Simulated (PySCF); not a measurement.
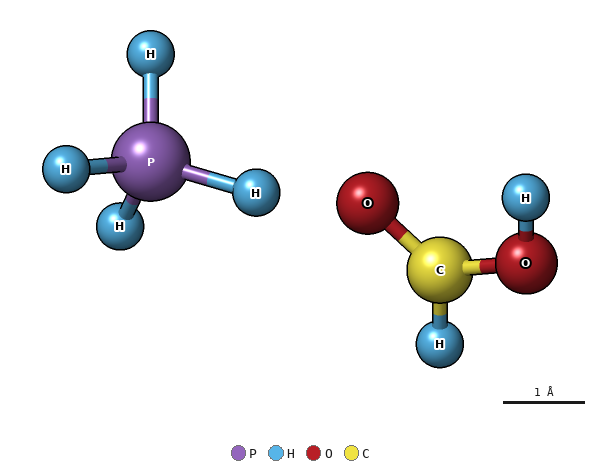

Figure 1. The structure as given in the input (ball-and-stick view, seen at a tilt). Bond lengths as drawn: C–H 1.10 Å, C–O 1.22 to 1.30 Å, H–O 0.97 Å and H–P 1.41 to 1.48 Å.

Excited-state calculation, with input and output: CH₆O₂P (charge +1)

The run: excited-state calculation of CH₆O₂P, charge +1. Method and program: TDDFT CAM-B3LYP/def2-SVPD, vertical, gas phase, core orbitals frozen in the response (PySCF 2.14.0).

The geometry comes from this level: PBE0-D3(BJ)/def2-SVPD.

The input
```
{"job": {"kind": "uv", "xc": "CAM-B3LYP", "basis": "def2-SVPD", "nstates": 6, "ntriplets": 2}, "charge": 1, "multiplicity": 1, "parts": [{"atoms": "0-4", "charge": 1, "multiplicity": 1}, {"atoms": "5-9", "charge": 0, "multiplicity": 1}]}
P      0.162664    -0.113067    -0.065379
H      0.646805    -0.763321     1.087695
H     -0.480432    -1.060415    -1.003317
H     -0.728019     0.883395     0.382409
H      1.262421     0.563339    -0.631254
O     -2.172292    -3.532307    -3.306037
C     -1.392252    -2.575132    -2.900554
O     -1.328349    -2.183263    -1.747451
H     -2.696128    -3.893527    -2.570911
H     -0.793093    -2.158342    -3.728044
```

The first line tells a small driver script what to run in PySCF; the rest is the geometry in Å.

Launched with:
```bash
OMP_NUM_THREADS=1 python <driver script> task.json out
```

The program's output
```
coarse grid: 8608 points
cycle   1  E = -532.7082821817  dE =  6.722e-01  |g| = 8.589e-01  |ddm| = 3.422e+00
cycle   2  E = -532.5892455529  dE =  1.190e-01  |g| = 1.225e+00  |ddm| = 1.703e+00
cycle   3  E = -532.8545241471  dE = -2.653e-01  |g| = 1.488e-01  |ddm| = 1.051e+00
cycle   4  E = -532.8579318544  dE = -3.408e-03  |g| = 6.823e-02  |ddm| = 1.695e-01
cycle   5  E = -532.8587624270  dE = -8.306e-04  |g| = 8.860e-03  |ddm| = 6.515e-02
cycle   6  E = -532.8587813896  dE = -1.896e-05  |g| = 1.418e-03  |ddm| = 2.392e-02
cycle   7  E = -532.8587821732  dE = -7.835e-07  |g| = 3.521e-04  |ddm| = 4.029e-03
final grid: 77784 points
cycle   8  E = -532.9379879133  dE = -1.498e-05  |g| = 1.433e-03  |ddm| = 3.404e-02
cycle   9  E = -532.9379878427  dE =  7.065e-08  |g| = 1.699e-03  |ddm| = 2.939e-03
cycle  10  E = -532.9379883369  dE = -4.943e-07  |g| = 3.407e-04  |ddm| = 1.478e-03
cycle  11  E = -532.9379883584  dE = -2.149e-08  |g| = 1.211e-04  |ddm| = 3.994e-04
cycle  12  E = -532.9379883612  dE = -2.821e-09  |g| = 3.408e-05  |ddm| = 1.308e-04
cycle  13  E = -532.9379883615  dE = -2.351e-10  |g| = 9.797e-06  |ddm| = 3.578e-05
converged SCF energy = -532.9379883615

Static polarisability (au): isotropic 47.442, principal 35.488 41.759 65.081

Singlet excitations
state   eV       nm        f      main configurations
  1   6.2297    199.0   0.00010   H->L+3 0.65, H->L 0.32
  2   8.0319    154.4   0.04647   H->L+1 0.91
  3   8.0829    153.4   0.00702   H->L 0.64, H->L+3 0.30
  4   8.4783    146.2   0.22484   H-1->L+3 0.44, H-1->L 0.36, H->L+5 0.10
  5   8.5284    145.4   0.10551   H->L+2 0.85
  6   8.8857    139.5   0.00259   H-2->L+3 0.61, H-2->L 0.32

Triplet excitations (Tamm-Dancoff, eV): 5.7569 6.1691

== part 1 alone, relaxed ==
coarse grid: 4104 points
cycle   1  E = -343.2814209446  dE =  1.339e-01  |g| = 2.342e-01  |ddm| = 1.795e+00
cycle   2  E = -343.3014052579  dE = -1.998e-02  |g| = 1.089e-01  |ddm| = 6.265e-01
cycle   3  E = -343.3048665131  dE = -3.461e-03  |g| = 1.198e-02  |ddm| = 3.353e-01
cycle   4  E = -343.3049154068  dE = -4.889e-05  |g| = 1.611e-03  |ddm| = 2.727e-02
cycle   5  E = -343.3049168428  dE = -1.436e-06  |g| = 1.324e-04  |ddm| = 6.209e-03
final grid: 33416 points
cycle   6  E = -343.3423993596  dE = -1.022e-06  |g| = 2.049e-04  |ddm| = 9.696e-03
cycle   7  E = -343.3423993745  dE = -1.487e-08  |g| = 2.953e-05  |ddm| = 6.555e-04
cycle   8  E = -343.3423993751  dE = -6.012e-10  |g| = 4.781e-06  |ddm| = 8.678e-05
converged SCF energy = -343.3423993751

Static polarisability (au): isotropic 20.996, principal 20.995 20.996 20.996

Singlet excitations
state   eV       nm        f      main configurations
  1  11.2327    110.4   0.00000   H->L+1 0.49, H-1->L 0.48
  2  11.2328    110.4   0.00000   H->L+2 0.45, H-2->L 0.44
  3  11.2328    110.4   0.00000   H-2->L+1 0.45, H-1->L+2 0.44
  4  11.4908    107.9   0.00000   H-1->L+1 0.31, H->L 0.21, H-1->L 0.15
  5  11.4909    107.9   0.00000   H-2->L+2 0.34, H->L+2 0.24, H-2->L 0.20
  6  12.1530    102.0   0.02540   H->L+3 0.76

Triplet excitations (Tamm-Dancoff, eV): 9.9680 10.0629

== part 2 alone, relaxed ==
coarse grid: 4504 points
cycle   1  E = -189.3754145274  dE =  5.168e-01  |g| = 8.777e-01  |ddm| = 2.563e+00
cycle   2  E = -189.2003027062  dE =  1.751e-01  |g| = 1.345e+00  |ddm| = 1.615e+00
cycle   3  E = -189.5222188295  dE = -3.219e-01  |g| = 1.655e-01  |ddm| = 1.055e+00
cycle   4  E = -189.5266103633  dE = -4.392e-03  |g| = 5.972e-02  |ddm| = 1.360e-01
cycle   5  E = -189.5272478956  dE = -6.375e-04  |g| = 6.817e-03  |ddm| = 4.421e-02
cycle   6  E = -189.5272595761  dE = -1.168e-05  |g| = 1.579e-03  |ddm| = 8.383e-03
cycle   7  E = -189.5272604968  dE = -9.207e-07  |g| = 3.369e-04  |ddm| = 2.980e-03
final grid: 44368 points
cycle   8  E = -189.5696627976  dE = -1.205e-05  |g| = 1.742e-03  |ddm| = 1.958e-02
cycle   9  E = -189.5696623047  dE =  4.930e-07  |g| = 2.513e-03  |ddm| = 3.113e-03
cycle  10  E = -189.5696634278  dE = -1.123e-06  |g| = 2.647e-04  |ddm| = 1.795e-03
cycle  11  E = -189.5696634409  dE = -1.312e-08  |g| = 1.450e-04  |ddm| = 2.948e-04
cycle  12  E = -189.5696634450  dE = -4.078e-09  |g| = 3.840e-05  |ddm| = 1.379e-04
cycle  13  E = -189.5696634453  dE = -3.183e-10  |g| = 8.731e-06  |ddm| = 3.403e-05
converged SCF energy = -189.5696634453

Static polarisability (au): isotropic 22.008, principal 15.936 23.331 26.756

Singlet excitations
state   eV       nm        f      main configurations
  1   5.8443    212.1   0.00087   H->L 0.99
  2   7.9802    155.4   0.02769   H->L+1 0.76, H-1->L 0.20
  3   8.7152    142.3   0.07603   H->L+2 0.89
  4   8.7429    141.8   0.00295   H-1->L+1 0.94
  5   8.8464    140.2   0.20418   H-1->L 0.67, H->L+1 0.17
  6   9.3488    132.6   0.00007   H-2->L 0.98

Triplet excitations (Tamm-Dancoff, eV): 5.2918 6.1040
```

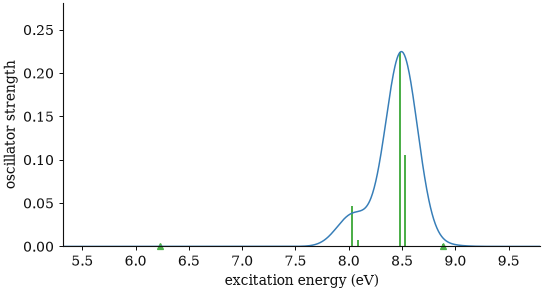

Figure 2. Computed excitations as sticks (degenerate states added up, dark ones marked on the axis), with a Gaussian envelope of 0.35 eV full width at half maximum, scaled to the tallest. Of the 6 states the lowest lies at 6.23 eV (f = 0.000); the strongest line is at 8.48 eV, or 146 nm (f = 0.225).

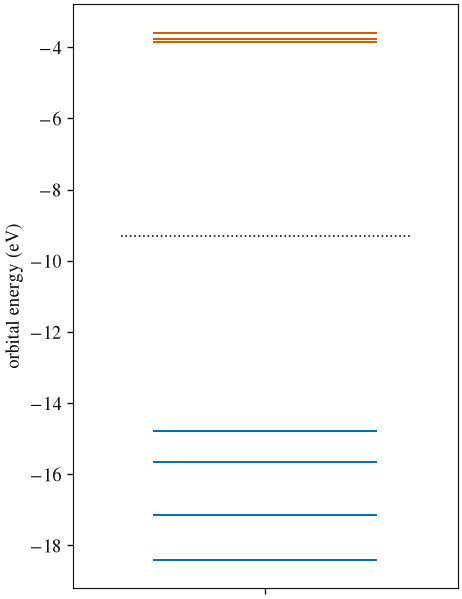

Figure 3. Orbital energies near the frontier; the dotted line parts filled from empty levels, and levels within 0.02 eV of each other stand side by side. Highest filled −14.79 eV, lowest empty −3.84 eV, 10.95 eV apart.

Results in brief

| quantity | value |
| --- | --- |
| outcome | converged |
| total energy | −532.937988 hartree |
| HOMO | −14.79 eV |
| LUMO | −3.84 eV |
| mean polarisability | 47.44 a.u. |
| lowest singlet excitation | 6.23 eV |
| hardware | 1 CPU thread, shared host |
| wall time | 21 s |
| peak memory | 0.64 GiB |

Hardware used: one thread of Arm Neoverse N1. The machine was shared with other jobs.
